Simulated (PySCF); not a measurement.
C$_{4}$H$_{11}$BF$_{2}$Si (SMILES CC[SiH2]CCB(F)F)

```xyz
19

C     3.3610    0.1709   -0.0168
C     1.9591    0.7073    0.2488
Si    0.5980   -0.5478   -0.1866
C    -1.0991    0.2675    0.1024
C    -2.2664   -0.7027   -0.1792
B    -3.6274    0.0592    0.0460
F    -4.1278    0.9097   -0.8307
F    -4.3345   -0.0201    1.1576
H     4.1172    0.9099    0.2431
H     3.4811   -0.0842   -1.0668
H     3.5462   -0.7256    0.5697
H     1.8828    0.9888    1.3011
H     1.8186    1.6262   -0.3239
H     0.6992   -0.9492   -1.5968
H     0.7195   -1.7436    0.6597
H    -1.2093    1.1434   -0.5385
H    -1.1798    0.6257    1.1295
H    -2.1746   -1.0601   -1.2049
H    -2.1735   -1.5661    0.4789
```

Geometry: GFN2-xTB.

Computed with PBE0/pcSseg-1, SCF density, gas phase, non-relativistic in PySCF.

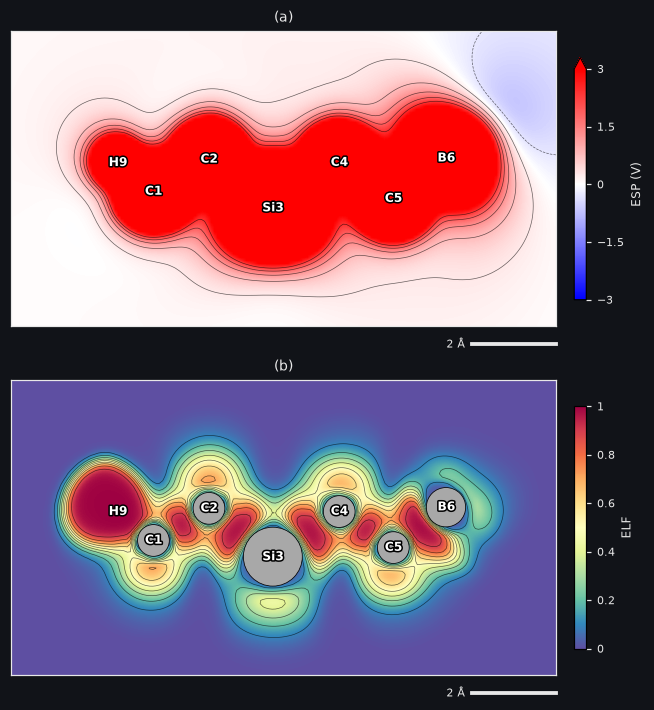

Figure 1. (a) molecular electrostatic potential; (b) ELF on the plane of atoms Si3, C4 and C5. Grey discs cover the atomic cores in the ELF map.

Read the bonding off the picture.

Answer.
- The section cuts through C, Si, B and H sites.
- C–C (1.52 Å): the ELF peaks at about 0.95 between the atoms; a shared electron pair.
- C–B (1.58 Å): the ELF peaks at about 1 between the atoms, as expected for localised, covalent bonding.
- C–Si (1.90 Å): the ELF peaks at about 0.95 between the atoms, as expected for a covalent bond.
- C–H (1.09 Å): the ELF climbs to about 1 towards the hydrogen, as it does in any bond to H (a covalent bond by its length).
- In this plane, outside the dense part of the molecule, the potential is most negative (−0.7 V) near F8, which lies off the plane.

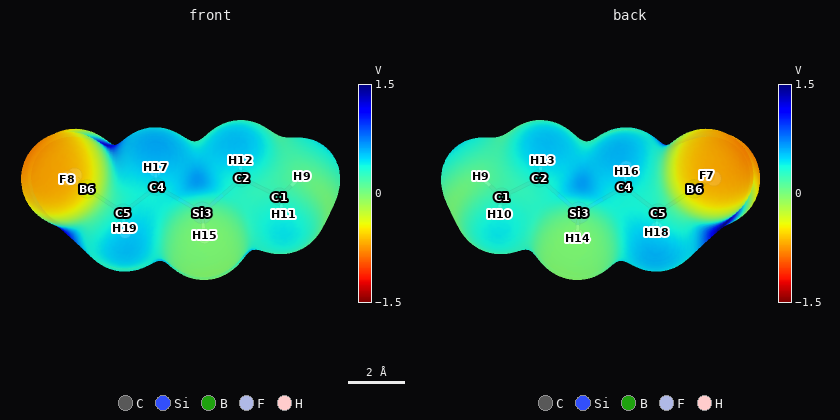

Figure 2. The molecular electrostatic potential painted on the density surface at 0.001 e/bohr³, seen from the front and from behind; the colour scale runs from red (negative) to blue (positive).

Describe the electrostatic potential map.

Answer. The most negative region (about −0.8 V) lies over F7 and F8, the most positive (about +1.4 V) over B6.

Timing: the PBE0/pcSseg-1 NMR shielding run behind this (19 atoms in its input) took 71 s of wall time on one thread of Arm Neoverse N1, with a peak memory of 0.87 GiB. The host was shared with other jobs.
